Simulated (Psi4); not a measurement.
**HF/def2-TZVPPD (core potential, sweep point 5) run of TlBr (SMILES [Br][Tl])**

What is the vertical singlet–triplet gap of TlBr at HF/def2-TZVPPD (core potential, sweep point 5)? 

The calculation is run with Psi4 1.11.

### 1 The system as given

TlBr: 2 atoms, total charge 0, spin state singlet. As SMILES, `[Br][Tl]`. The bond length is the measured one.

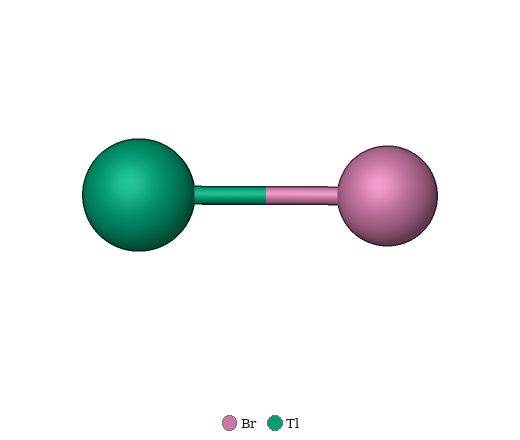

The structure, seen from a chosen angle (bromine pink, thallium teal).

### 2 The energy at HF/def2-TZVPPD (core potential, sweep point 5)

input.in

```
memory 1600 MB

molecule mol {
  0 1
  Br     0.00000000     0.00000000     0.00000000
  Tl     0.00000000     0.00000000     4.94766393
  units au
  symmetry c1
}

set globals {
  basis    def2-TZVPPD
  puream   true
  scf_type pk
}

energy('hf')
```

On the command line:

```bash
$ psi4 input.in input.out -n 1
```

input.out (excerpt; [...] marks lines left out):

```text
[...]
    !!!  WARNING: ECP capability is in beta. Please check occupations closely.  !!!
[...]
  Running in c1 symmetry.
[...]
  Nuclear repulsion =  148.554956520662472
[...]
  Multiplicity = 1
[...]
  Nalpha       = 28
  Nbeta        = 28
[...]
    Number of basis functions: 113
[...]
   @RHF iter   1: -2743.71214001595354   -2.54204e+00   1.14809e-02 DIIS/ADIIS
[...]
   @RHF iter   8: -2744.02081466737218   -1.82395e-07   7.74106e-07 DIIS
[...]
    Orbital Energies [Eh]
    ---------------------
    Doubly Occupied:
       1A   -489.962436     2A    -65.104958     3A    -58.459478
       4A    -58.459197     5A    -58.459197     6A     -9.777637
       7A     -7.386494     8A     -7.384717     9A     -7.384717
      10A     -5.672769    11A     -3.499796    12A     -3.499796
      13A     -3.494393    14A     -3.127605    15A     -3.126756
      16A     -3.126756    17A     -3.124756    18A     -3.124756
      19A     -0.954908    20A     -0.875682    21A     -0.875682
      22A     -0.870197    23A     -0.870197    24A     -0.859486
      25A     -0.508499    26A     -0.378938    27A     -0.378938
      28A     -0.344747
[...]
  @RHF Final Energy: -2744.02081466737218
   => Energetics <=
    Nuclear Repulsion Energy =            148.5549565206624720
    One-Electron Energy =               -4182.9649063575570835
    Two-Electron Energy =                1290.3891351695224330
    Total Energy =                      -2744.0208146673721785
[...]
 Multipole Moments:
 ------------------------------------------------------------------------------------
     Multipole            Electronic (a.u.)      Nuclear  (a.u.)        Total (a.u.)
 ------------------------------------------------------------------------------------
 L = 1.  Multiply by 2.5417464519 to convert [e a0] to [Debye]
 Dipole X            :          0.0000002            0.0000000            0.0000002
 Dipole Y            :         -0.0000003            0.0000000           -0.0000003
 Dipole Z            :         98.0023923          -96.1467641            1.8556282
 Magnitude           :                                                    1.8556282
[...]
```

It took 5.1 s on 1 thread of Intel Xeon Platinum 8375C at 2.90GHz (Ice Lake), shared host; peak memory 0.55 GiB.

### 3 The triplet

input.inp

```
memory 1.6 GB

molecule {
  0 3
  Br     0.00000000     0.00000000     0.00000000
  Tl     0.00000000     0.00000000     4.94766393
  units au
  symmetry c1
}

set {
  reference uhf
  puream true
  scf_type pk
  maxiter 150
}

e_tot = energy('hf/def2-TZVPPD')
```

On the command line:

```bash
$ psi4 -i input.inp -o input.out -n 1
```

input.out (excerpt; [...] marks lines left out):

```text
[...]
    !!!  WARNING: ECP capability is in beta. Please check occupations closely.  !!!
[...]
  Running in c1 symmetry.
[...]
  Nuclear repulsion =  148.554956520662472
[...]
  Multiplicity = 3
[...]
  Nalpha       = 29
  Nbeta        = 27
[...]
    Number of basis functions: 113
[...]
   @UHF iter   1: -2743.59937514757803   -2.42927e+00   1.12485e-02 ADIIS/DIIS
[...]
   @UHF iter  11: -2743.90145167959827   -1.66438e-07   6.83087e-07 DIIS
[...]
   @S^2 Observed:                2.045003787E+00
[...]
    Orbital Energies [Eh]
    ---------------------
    Alpha Occupied:
       1A   -490.039652     2A    -65.180632     3A    -58.538929
       4A    -58.534077     5A    -58.534020     6A     -9.854723
       7A     -7.473343     8A     -7.457513     9A     -7.457405
      10A     -5.681748    11A     -3.508046    12A     -3.507866
      13A     -3.502190    14A     -3.209911    15A     -3.206089
      16A     -3.205678    17A     -3.194079    18A     -3.194074
      19A     -1.035382    20A     -0.886617    21A     -0.885821
      22A     -0.878735    23A     -0.877737    24A     -0.875234
      25A     -0.571665    26A     -0.445209    27A     -0.441151
      28A     -0.432365    29A     -0.212505
    Alpha Virtual:
[...]
  @UHF Final Energy: -2743.90145167959827
   => Energetics <=
    Nuclear Repulsion Energy =            148.5549565206624720
    One-Electron Energy =               -4180.2426677792009286
    Two-Electron Energy =                1287.7862595789401894
    Total Energy =                      -2743.9014516795982672
  UHF NO Occupations:
  HONO-2 :   27  A 1.9807266
  HONO-1 :   28  A 1.0000000
[...]
 Multipole Moments:
 ------------------------------------------------------------------------------------
     Multipole            Electronic (a.u.)      Nuclear  (a.u.)        Total (a.u.)
 ------------------------------------------------------------------------------------
 L = 1.  Multiply by 2.5417464519 to convert [e a0] to [Debye]
 Dipole X            :          0.0000015            0.0000000            0.0000015
 Dipole Y            :         -0.0000004            0.0000000           -0.0000004
 Dipole Z            :         96.7213542          -96.1467641            0.5745901
 Magnitude           :                                                    0.5745901
[...]
```

Wall time 6.3 s (1 thread of Intel Xeon Platinum 8375C at 2.90GHz (Ice Lake), shared host); peak memory 0.55 GiB.

### 4 Results

At HF/def2-TZVPPD (core potential, sweep point 5):

| quantity | value |
| --- | --- |
| singlet: total energy | -2744.02081 Eh |
| singlet: dipole moment | 4.72 D |
| singlet: HOMO energy | -9.38 eV |
| singlet: LUMO energy | 0.36 eV |
| singlet: HOMO–LUMO gap | 9.74 eV |
| triplet: total energy | -2743.90145 Eh |
| triplet: dipole moment | 1.46 D |
| triplet: HOMO energy (highest over α and β) | -5.78 eV |
| triplet: LUMO energy (lowest over α and β) | -2.20 eV |
| triplet: ⟨S²⟩ | 2.045 |
| vertical energy of the triplet above the singlet | 3.248 eV |

At this shape the triplet lies 3.25 eV (75 kcal/mol) above the singlet.
